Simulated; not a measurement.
**CH5ClFNSi: molecular dynamics (part 1 of 5)**

The run: molecular dynamics of CH5ClFNSi. Method and program: RHF/def2-SVP.

It belongs to a series of runs on one base structure; here: dynamics from the highest image of the converged band. Figures and captions count atoms from 1; the log counts them from 0 in places.

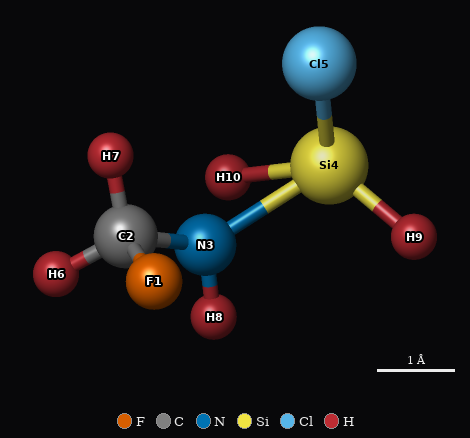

**Figure 1.** The input geometry (ball-and-stick view, seen at a tilt; atoms are numbered from 1 in the order of the input). Bond lengths as drawn: Cl–Si 2.09 Å, C–F 1.36 Å, C–H 1.09 Å, C–N 1.43 Å, H–N 1.01 Å, H–Si 1.48 to 1.60 Å and N–Si 1.92 Å.

### Input file
```yaml
crystal:
  periodic: [false, false, false]
  atoms:
    - { symbol: F, position_ang: [0.563145, 1.416298, 1.302302] }
    - { symbol: C, position_ang: [-0.425407, 0.512339, 1.093957] }
    - { symbol: "N", position_ang: [0.042197, -0.585019, 0.311151] }
    - { symbol: Si, position_ang: [0.332069, -0.624795, -1.585831] }
    - { symbol: Cl, position_ang: [-0.219783, 1.289511, -2.224852] }
    - { symbol: H, position_ang: [-0.767319, 0.169655, 2.069062] }
    - { symbol: H, position_ang: [-1.235212, 1.012396, 0.570261] }
    - { symbol: H, position_ang: [0.668, -1.195421, 0.813521] }
    - { symbol: H, position_ang: [1.800219, -0.689874, -1.772359] }
    - { symbol: H, position_ang: [-0.674609, -1.35639, -0.574311] }
basis:
  gaussian: { orbitals: def2-SVP }
hamiltonian:
  xc: hf
md:
  timestep: 0.5
  n_steps: 200
  ensemble: nve
  temperature: 100.0
  initial_velocities: maxwell_boltzmann
  seed: 11316
```

Run as:
```bash
dft run input.yaml --threads 2 --pin off --max-ram 3072MiB --backend cpu --events-out ev --progress --plain --runs-dir out
```

### The program's output
```
Engine: dft, aarch64-unknown-linux-gnu
Functional definition: HF
  exchange = exact_x
  correlation = 0
1089 factors; integrals over basis functions are off by at most 4.2e-4 eV
mean field evaluation 1: about -25647.9369 eV, gradient 3.1e1 eV
mean field evaluation 2: about -25648.0355 eV, gradient 3.1e1 eV
mean field evaluation 4: about -25650.4387 eV, gradient 3.5e0 eV
mean field evaluation 8: about -25650.4880 eV, gradient 7.3e-4 eV
mean field -25650.48804291 eV, -942.6380490518 hartree, gradient 2.5e-5 eV, S^2 0.000000; 0 other end points of the search recorded, 0 dependent functions left out
the calculation of the forces begins
reference -25650.48804291 eV, -942.6380490518 hartree; 29, 29 occupied and 74, 74 virtual orbitals, 1089 factors
md step     0: t =     0.00 fs  T =   100.0 K  F+E_penalty+E_count = -25650.48804291 eV  E_kin = 0.103408 eV  conserved = -25650.38463491 eV  (37 SCF iters)
these checks for a lower state are left out or cut short: starts, cluster_reference, orbital_swaps, neighbouring_geometries, increment
1089 factors; integrals over basis functions are off by at most 4.1e-4 eV
mean field evaluation 16: about -25650.4840 eV, gradient 1.9e-5 eV
mean field -25650.48400779 eV, -942.6379007637 hartree, gradient 2.5e-5 eV, S^2 0.000000; 0 other end points of the search recorded, 0 dependent functions left out
the calculation of the forces begins
reference -25650.48400779 eV, -942.6379007637 hartree; 29, 29 occupied and 74, 74 virtual orbitals, 1089 factors
md step     1: t =     0.50 fs  T =    96.2 K  F+E_penalty+E_count = -25650.48400779 eV  E_kin = 0.099440 eV  conserved = -25650.38456785 eV  (30 SCF iters)
[... from here on the SCF iterations and repeated set-up lines of each step are left out, up to the last step ...]
md step     2: t =     1.00 fs  T =    85.9 K  F+E_penalty+E_count = -25650.47322425 eV  E_kin = 0.088878 eV  conserved = -25650.38434652 eV  (30 SCF iters)
md step     3: t =     1.50 fs  T =    72.7 K  F+E_penalty+E_count = -25650.45919840 eV  E_kin = 0.075142 eV  conserved = -25650.38405648 eV  (30 SCF iters)
md step     4: t =     2.00 fs  T =    60.6 K  F+E_penalty+E_count = -25650.44645865 eV  E_kin = 0.062634 eV  conserved = -25650.38382496 eV  (30 SCF iters)
md step     5: t =     2.50 fs  T =    53.0 K  F+E_penalty+E_count = -25650.43860402 eV  E_kin = 0.054850 eV  conserved = -25650.38375356 eV  (30 SCF iters)
md step     6: t =     3.00 fs  T =    51.2 K  F+E_penalty+E_count = -25650.43676301 eV  E_kin = 0.052905 eV  conserved = -25650.38385790 eV  (30 SCF iters)
md step     7: t =     3.50 fs  T =    53.5 K  F+E_penalty+E_count = -25650.43935178 eV  E_kin = 0.055291 eV  conserved = -25650.38406122 eV  (28 SCF iters)
md step     8: t =     4.00 fs  T =    57.0 K  F+E_penalty+E_count = -25650.44323266 eV  E_kin = 0.058988 eV  conserved = -25650.38424425 eV  (30 SCF iters)
md step     9: t =     4.50 fs  T =    59.2 K  F+E_penalty+E_count = -25650.44553360 eV  E_kin = 0.061221 eV  conserved = -25650.38431238 eV  (30 SCF iters)
md step    10: t =     5.00 fs  T =    58.9 K  F+E_penalty+E_count = -25650.44512611 eV  E_kin = 0.060892 eV  conserved = -25650.38423388 eV  (30 SCF iters)
md step    11: t =     5.50 fs  T =    57.2 K  F+E_penalty+E_count = -25650.44315768 eV  E_kin = 0.059120 eV  conserved = -25650.38403760 eV  (28 SCF iters)
md step    12: t =     6.00 fs  T =    56.9 K  F+E_penalty+E_count = -25650.44264695 eV  E_kin = 0.058863 eV  conserved = -25650.38378397 eV  (30 SCF iters)
md step    13: t =     6.50 fs  T =    61.9 K  F+E_penalty+E_count = -25650.44755825 eV  E_kin = 0.064024 eV  conserved = -25650.38353412 eV  (31 SCF iters)
md step    14: t =     7.00 fs  T =    75.9 K  F+E_penalty+E_count = -25650.46184528 eV  E_kin = 0.078518 eV  conserved = -25650.38332720 eV  (29 SCF iters)
md step    15: t =     7.50 fs  T =   102.2 K  F+E_penalty+E_count = -25650.48883028 eV  E_kin = 0.105660 eV  conserved = -25650.38317076 eV  (30 SCF iters)
md step    16: t =     8.00 fs  T =   143.2 K  F+E_penalty+E_count = -25650.53109183 eV  E_kin = 0.148049 eV  conserved = -25650.38304282 eV  (36 SCF iters)
md step    17: t =     8.50 fs  T =   201.1 K  F+E_penalty+E_count = -25650.59083787 eV  E_kin = 0.207928 eV  conserved = -25650.38290949 eV  (35 SCF iters)
md step    18: t =     9.00 fs  T =   278.3 K  F+E_penalty+E_count = -25650.67050077 eV  E_kin = 0.287738 eV  conserved = -25650.38276327 eV  (35 SCF iters)
md step    19: t =     9.50 fs  T =   377.4 K  F+E_penalty+E_count = -25650.77297141 eV  E_kin = 0.390285 eV  conserved = -25650.38268624 eV  (35 SCF iters)
md step    20: t =    10.00 fs  T =   500.6 K  F+E_penalty+E_count = -25650.90053909 eV  E_kin = 0.517620 eV  conserved = -25650.38291867 eV  (35 SCF iters)
md step    21: t =    10.50 fs  T =   645.7 K  F+E_penalty+E_count = -25651.05158175 eV  E_kin = 0.667728 eV  conserved = -25650.38385413 eV  (35 SCF iters)
md step    22: t =    11.00 fs  T =   802.1 K  F+E_penalty+E_count = -25651.21520983 eV  E_kin = 0.829405 eV  conserved = -25650.38580520 eV  (34 SCF iters)
md step    23: t =    11.50 fs  T =   946.9 K  F+E_penalty+E_count = -25651.36749746 eV  E_kin = 0.979121 eV  conserved = -25650.38837610 eV  (39 SCF iters)
md step    24: t =    12.00 fs  T =  1052.5 K  F+E_penalty+E_count = -25651.47814471 eV  E_kin = 1.088381 eV  conserved = -25650.38976339 eV  (34 SCF iters)
md step    25: t =    12.50 fs  T =  1110.5 K  F+E_penalty+E_count = -25651.53588207 eV  E_kin = 1.148332 eV  conserved = -25650.38755024 eV  (34 SCF iters)
md step    26: t =    13.00 fs  T =  1156.2 K  F+E_penalty+E_count = -25651.57818250 eV  E_kin = 1.195572 eV  conserved = -25650.38261043 eV  (34 SCF iters)
md step    27: t =    13.50 fs  T =  1249.8 K  F+E_penalty+E_count = -25651.67351997 eV  E_kin = 1.292406 eV  conserved = -25650.38111401 eV  (34 SCF iters)
md step    28: t =    14.00 fs  T =  1405.7 K  F+E_penalty+E_count = -25651.83997042 eV  E_kin = 1.453650 eV  conserved = -25650.38632091 eV  (34 SCF iters)
md step    29: t =    14.50 fs  T =  1560.3 K  F+E_penalty+E_count = -25652.00609008 eV  E_kin = 1.613443 eV  conserved = -25650.39264733 eV  (34 SCF iters)
md step    30: t =    15.00 fs  T =  1632.6 K  F+E_penalty+E_count = -25652.08279524 eV  E_kin = 1.688282 eV  conserved = -25650.39451366 eV  (34 SCF iters)
md step    31: t =    15.50 fs  T =  1593.2 K  F+E_penalty+E_count = -25652.03976322 eV  E_kin = 1.647451 eV  conserved = -25650.39231173 eV  (33 SCF iters)
md step    32: t =    16.00 fs  T =  1466.7 K  F+E_penalty+E_count = -25651.90548196 eV  E_kin = 1.516673 eV  conserved = -25650.38880894 eV  (34 SCF iters)
md step    33: t =    16.50 fs  T =  1300.2 K  F+E_penalty+E_count = -25651.73032452 eV  E_kin = 1.344542 eV  conserved = -25650.38578267 eV  (34 SCF iters)
md step    34: t =    17.00 fs  T =  1137.4 K  F+E_penalty+E_count = -25651.55984699 eV  E_kin = 1.176117 eV  conserved = -25650.38372950 eV  (34 SCF iters)
md step    35: t =    17.50 fs  T =  1009.0 K  F+E_penalty+E_count = -25651.42596571 eV  E_kin = 1.043422 eV  conserved = -25650.38254419 eV  (35 SCF iters)
md step    36: t =    18.00 fs  T =   933.7 K  F+E_penalty+E_count = -25651.34755552 eV  E_kin = 0.965559 eV  conserved = -25650.38199640 eV  (35 SCF iters)
md step    37: t =    18.50 fs  T =   920.1 K  F+E_penalty+E_count = -25651.33343832 eV  E_kin = 0.951508 eV  conserved = -25650.38192996 eV  (34 SCF iters)
md step    38: t =    19.00 fs  T =   969.2 K  F+E_penalty+E_count = -25651.38456203 eV  E_kin = 1.002233 eV  conserved = -25650.38232861 eV  (35 SCF iters)
md step    39: t =    19.50 fs  T =  1074.3 K  F+E_penalty+E_count = -25651.49425944 eV  E_kin = 1.110925 eV  conserved = -25650.38333442 eV  (35 SCF iters)
md step    40: t =    20.00 fs  T =  1219.5 K  F+E_penalty+E_count = -25651.64631217 eV  E_kin = 1.261076 eV  conserved = -25650.38523662 eV  (33 SCF iters)
md step    41: t =    20.50 fs  T =  1376.0 K  F+E_penalty+E_count = -25651.81121225 eV  E_kin = 1.422863 eV  conserved = -25650.38834911 eV  (34 SCF iters)
md step    42: t =    21.00 fs  T =  1499.4 K  F+E_penalty+E_count = -25651.94299785 eV  E_kin = 1.550471 eV  conserved = -25650.39252668 eV  (33 SCF iters)
md step    43: t =    21.50 fs  T =  1536.2 K  F+E_penalty+E_count = -25651.98458596 eV  E_kin = 1.588582 eV  conserved = -25650.39600347 eV  (33 SCF iters)
md step    44: t =    22.00 fs  T =  1453.9 K  F+E_penalty+E_count = -25651.89788222 eV  E_kin = 1.503441 eV  conserved = -25650.39444133 eV  (33 SCF iters)
md step    45: t =    22.50 fs  T =  1296.6 K  F+E_penalty+E_count = -25651.72553689 eV  E_kin = 1.340818 eV  conserved = -25650.38471920 eV  (34 SCF iters)
md step    46: t =    23.00 fs  T =  1204.8 K  F+E_penalty+E_count = -25651.62064868 eV  E_kin = 1.245829 eV  conserved = -25650.37481966 eV  (36 SCF iters)
md step    47: t =    23.50 fs  T =  1300.6 K  F+E_penalty+E_count = -25651.72343425 eV  E_kin = 1.344973 eV  conserved = -25650.37846098 eV  (34 SCF iters)
md step    48: t =    24.00 fs  T =  1538.5 K  F+E_penalty+E_count = -25651.98216120 eV  E_kin = 1.590968 eV  conserved = -25650.39119363 eV  (34 SCF iters)
md step    49: t =    24.50 fs  T =  1752.8 K  F+E_penalty+E_count = -25652.21093900 eV  E_kin = 1.812510 eV  conserved = -25650.39842853 eV  (34 SCF iters)
md step    50: t =    25.00 fs  T =  1828.3 K  F+E_penalty+E_count = -25652.28794707 eV  E_kin = 1.890657 eV  conserved = -25650.39728977 eV  (34 SCF iters)
md step    51: t =    25.50 fs  T =  1759.6 K  F+E_penalty+E_count = -25652.21223008 eV  E_kin = 1.819565 eV  conserved = -25650.39266468 eV  (34 SCF iters)
md step    52: t =    26.00 fs  T =  1600.2 K  F+E_penalty+E_count = -25652.04298756 eV  E_kin = 1.654753 eV  conserved = -25650.38823450 eV  (34 SCF iters)
md step    53: t =    26.50 fs  T =  1410.6 K  F+E_penalty+E_count = -25651.84379178 eV  E_kin = 1.458692 eV  conserved = -25650.38509987 eV  (33 SCF iters)
md step    54: t =    27.00 fs  T =  1236.8 K  F+E_penalty+E_count = -25651.66216627 eV  E_kin = 1.278999 eV  conserved = -25650.38316720 eV  (33 SCF iters)
md step    55: t =    27.50 fs  T =  1108.5 K  F+E_penalty+E_count = -25651.52842636 eV  E_kin = 1.146315 eV  conserved = -25650.38211112 eV  (35 SCF iters)
md step    56: t =    28.00 fs  T =  1042.2 K  F+E_penalty+E_count = -25651.45943199 eV  E_kin = 1.077721 eV  conserved = -25650.38171081 eV  (35 SCF iters)
md step    57: t =    28.50 fs  T =  1044.0 K  F+E_penalty+E_count = -25651.46149190 eV  E_kin = 1.079568 eV  conserved = -25650.38192421 eV  (34 SCF iters)
md step    58: t =    29.00 fs  T =  1110.2 K  F+E_penalty+E_count = -25651.53089811 eV  E_kin = 1.147997 eV  conserved = -25650.38290074 eV  (34 SCF iters)
md step    59: t =    29.50 fs  T =  1225.1 K  F+E_penalty+E_count = -25651.65179385 eV  E_kin = 1.266802 eV  conserved = -25650.38499180 eV  (34 SCF iters)
md step    60: t =    30.00 fs  T =  1356.6 K  F+E_penalty+E_count = -25651.79147490 eV  E_kin = 1.402808 eV  conserved = -25650.38866651 eV  (34 SCF iters)
md step    61: t =    30.50 fs  T =  1451.6 K  F+E_penalty+E_count = -25651.89505248 eV  E_kin = 1.501035 eV  conserved = -25650.39401765 eV  (34 SCF iters)
md step    62: t =    31.00 fs  T =  1439.7 K  F+E_penalty+E_count = -25651.88807738 eV  E_kin = 1.488804 eV  conserved = -25650.39927374 eV  (34 SCF iters)
md step    63: t =    31.50 fs  T =  1267.1 K  F+E_penalty+E_count = -25651.70912047 eV  E_kin = 1.310255 eV  conserved = -25650.39886550 eV  (34 SCF iters)
md step    64: t =    32.00 fs  T =   972.3 K  F+E_penalty+E_count = -25651.39237910 eV  E_kin = 1.005390 eV  conserved = -25650.38698951 eV  (34 SCF iters)
md step    65: t =    32.50 fs  T =   734.7 K  F+E_penalty+E_count = -25651.13201943 eV  E_kin = 0.759742 eV  conserved = -25650.37227726 eV  (34 SCF iters)
md step    66: t =    33.00 fs  T =   739.9 K  F+E_penalty+E_count = -25651.14002897 eV  E_kin = 0.765138 eV  conserved = -25650.37489078 eV  (35 SCF iters)
md step    67: t =    33.50 fs  T =   957.0 K  F+E_penalty+E_count = -25651.38019307 eV  E_kin = 0.989648 eV  conserved = -25650.39054494 eV  (35 SCF iters)
md step    68: t =    34.00 fs  T =  1182.2 K  F+E_penalty+E_count = -25651.62169997 eV  E_kin = 1.222514 eV  conserved = -25650.39918581 eV  (39 SCF iters)
md step    69: t =    34.50 fs  T =  1271.2 K  F+E_penalty+E_count = -25651.71187307 eV  E_kin = 1.314512 eV  conserved = -25650.39736071 eV  (35 SCF iters)
md step    70: t =    35.00 fs  T =  1217.9 K  F+E_penalty+E_count = -25651.65118077 eV  E_kin = 1.259420 eV  conserved = -25650.39176059 eV  (35 SCF iters)
md step    71: t =    35.50 fs  T =  1085.9 K  F+E_penalty+E_count = -25651.50972415 eV  E_kin = 1.122876 eV  conserved = -25650.38684765 eV  (36 SCF iters)
md step    72: t =    36.00 fs  T =   941.7 K  F+E_penalty+E_count = -25651.35754280 eV  E_kin = 0.973839 eV  conserved = -25650.38370367 eV  (36 SCF iters)
md step    73: t =    36.50 fs  T =   832.0 K  F+E_penalty+E_count = -25651.24239724 eV  E_kin = 0.860347 eV  conserved = -25650.38205017 eV  (36 SCF iters)
md step    74: t =    37.00 fs  T =   782.4 K  F+E_penalty+E_count = -25651.19052941 eV  E_kin = 0.809115 eV  conserved = -25650.38141447 eV  (37 SCF iters)
md step    75: t =    37.50 fs  T =   803.5 K  F+E_penalty+E_count = -25651.21238303 eV  E_kin = 0.830885 eV  conserved = -25650.38149838 eV  (28 SCF iters)
md step    76: t =    38.00 fs  T =   893.9 K  F+E_penalty+E_count = -25651.30664903 eV  E_kin = 0.924386 eV  conserved = -25650.38226266 eV  (37 SCF iters)
md step    77: t =    38.50 fs  T =  1041.4 K  F+E_penalty+E_count = -25651.46086187 eV  E_kin = 1.076935 eV  conserved = -25650.38392657 eV  (37 SCF iters)
md step    78: t =    39.00 fs  T =  1220.1 K  F+E_penalty+E_count = -25651.64851186 eV  E_kin = 1.261638 eV  conserved = -25650.38687338 eV  (37 SCF iters)
md step    79: t =    39.50 fs  T =  1386.0 K  F+E_penalty+E_count = -25651.82446583 eV  E_kin = 1.433194 eV  conserved = -25650.39127178 eV  (35 SCF iters)
md step    80: t =    40.00 fs  T =  1478.6 K  F+E_penalty+E_count = -25651.92508767 eV  E_kin = 1.529033 eV  conserved = -25650.39605448 eV  (35 SCF iters)
md step    81: t =    40.50 fs  T =  1441.7 K  F+E_penalty+E_count = -25651.88831578 eV  E_kin = 1.490853 eV  conserved = -25650.39746293 eV  (36 SCF iters)
md step    82: t =    41.00 fs  T =  1276.5 K  F+E_penalty+E_count = -25651.71053920 eV  E_kin = 1.320026 eV  conserved = -25650.39051293 eV  (35 SCF iters)
md step    83: t =    41.50 fs  T =  1092.5 K  F+E_penalty+E_count = -25651.50806299 eV  E_kin = 1.129721 eV  conserved = -25650.37834191 eV  (37 SCF iters)
md step    84: t =    42.00 fs  T =  1045.3 K  F+E_penalty+E_count = -25651.45667570 eV  E_kin = 1.080920 eV  conserved = -25650.37575530 eV  (37 SCF iters)
md step    85: t =    42.50 fs  T =  1166.6 K  F+E_penalty+E_count = -25651.59257998 eV  E_kin = 1.206352 eV  conserved = -25650.38622791 eV  (37 SCF iters)
md step    86: t =    43.00 fs  T =  1327.6 K  F+E_penalty+E_count = -25651.76814188 eV  E_kin = 1.372805 eV  conserved = -25650.39533719 eV  (35 SCF iters)
md step    87: t =    43.50 fs  T =  1396.5 K  F+E_penalty+E_count = -25651.83986462 eV  E_kin = 1.444045 eV  conserved = -25650.39581956 eV  (35 SCF iters)
md step    88: t =    44.00 fs  T =  1344.6 K  F+E_penalty+E_count = -25651.78203113 eV  E_kin = 1.390437 eV  conserved = -25650.39159444 eV  (36 SCF iters)
md step    89: t =    44.50 fs  T =  1216.5 K  F+E_penalty+E_count = -25651.64515001 eV  E_kin = 1.257929 eV  conserved = -25650.38722064 eV  (35 SCF iters)
md step    90: t =    45.00 fs  T =  1069.5 K  F+E_penalty+E_count = -25651.49033001 eV  E_kin = 1.106000 eV  conserved = -25650.38432997 eV  (38 SCF iters)
md step    91: t =    45.50 fs  T =   945.9 K  F+E_penalty+E_count = -25651.36091739 eV  E_kin = 0.978096 eV  conserved = -25650.38282136 eV  (37 SCF iters)
md step    92: t =    46.00 fs  T =   869.0 K  F+E_penalty+E_count = -25651.28082448 eV  E_kin = 0.898647 eV  conserved = -25650.38217716 eV  (37 SCF iters)
md step    93: t =    46.50 fs  T =   849.8 K  F+E_penalty+E_count = -25651.26080490 eV  E_kin = 0.878765 eV  conserved = -25650.38203969 eV  (37 SCF iters)
md step    94: t =    47.00 fs  T =   890.6 K  F+E_penalty+E_count = -25651.30332013 eV  E_kin = 0.920970 eV  conserved = -25650.38234995 eV  (37 SCF iters)
md step    95: t =    47.50 fs  T =   986.4 K  F+E_penalty+E_count = -25651.40334344 eV  E_kin = 1.020019 eV  conserved = -25650.38332429 eV  (37 SCF iters)
md step    96: t =    48.00 fs  T =  1121.7 K  F+E_penalty+E_count = -25651.54529776 eV  E_kin = 1.159923 eV  conserved = -25650.38537439 eV  (37 SCF iters)
md step    97: t =    48.50 fs  T =  1265.5 K  F+E_penalty+E_count = -25651.69756919 eV  E_kin = 1.308669 eV  conserved = -25650.38890064 eV  (37 SCF iters)
md step    98: t =    49.00 fs  T =  1368.1 K  F+E_penalty+E_count = -25651.80838196 eV  E_kin = 1.414723 eV  conserved = -25650.39365896 eV  (36 SCF iters)
md step    99: t =    49.50 fs  T =  1369.2 K  F+E_penalty+E_count = -25651.81330217 eV  E_kin = 1.415913 eV  conserved = -25650.39738895 eV  (35 SCF iters)
md step   100: t =    50.00 fs  T =  1236.0 K  F+E_penalty+E_count = -25651.67316525 eV  E_kin = 1.278116 eV  conserved = -25650.39504955 eV  (35 SCF iters)
md step   101: t =    50.50 fs  T =  1025.7 K  F+E_penalty+E_count = -25651.44466307 eV  E_kin = 1.060605 eV  conserved = -25650.38405793 eV  (35 SCF iters)
md step   102: t =    51.00 fs  T =   894.3 K  F+E_penalty+E_count = -25651.29949228 eV  E_kin = 0.924728 eV  conserved = -25650.37476439 eV  (34 SCF iters)
md step   103: t =    51.50 fs  T =   956.6 K  F+E_penalty+E_count = -25651.36958954 eV  E_kin = 0.989215 eV  conserved = -25650.38037480 eV  (35 SCF iters)
md step   104: t =    52.00 fs  T =  1144.0 K  F+E_penalty+E_count = -25651.57585202 eV  E_kin = 1.182961 eV  conserved = -25650.39289104 eV  (35 SCF iters)
md step   105: t =    52.50 fs  T =  1289.6 K  F+E_penalty+E_count = -25651.73167426 eV  E_kin = 1.333598 eV  conserved = -25650.39807647 eV  (35 SCF iters)
md step   106: t =    53.00 fs  T =  1301.8 K  F+E_penalty+E_count = -25651.74154344 eV  E_kin = 1.346188 eV  conserved = -25650.39535554 eV  (35 SCF iters)
md step   107: t =    53.50 fs  T =  1196.7 K  F+E_penalty+E_count = -25651.62773614 eV  E_kin = 1.237436 eV  conserved = -25650.39030060 eV  (37 SCF iters)
md step   108: t =    54.00 fs  T =  1035.6 K  F+E_penalty+E_count = -25651.45708714 eV  E_kin = 1.070853 eV  conserved = -25650.38623434 eV  (36 SCF iters)
md step   109: t =    54.50 fs  T =   875.1 K  F+E_penalty+E_count = -25651.28873062 eV  E_kin = 0.904962 eV  conserved = -25650.38376879 eV  (36 SCF iters)
md step   110: t =    55.00 fs  T =   752.5 K  F+E_penalty+E_count = -25651.16060358 eV  E_kin = 0.778148 eV  conserved = -25650.38245583 eV  (36 SCF iters)
md step   111: t =    55.50 fs  T =   688.5 K  F+E_penalty+E_count = -25651.09373926 eV  E_kin = 0.711940 eV  conserved = -25650.38179949 eV  (36 SCF iters)
md step   112: t =    56.00 fs  T =   693.6 K  F+E_penalty+E_count = -25651.09878504 eV  E_kin = 0.717198 eV  conserved = -25650.38158664 eV  (39 SCF iters)
```

Timing: the run behind this (10 atoms in its input) needed 3.8 min of wall time on 2 threads of Arm Neoverse V1, with a peak memory of 0.2 GiB. The host was shared, and the program was a development build.
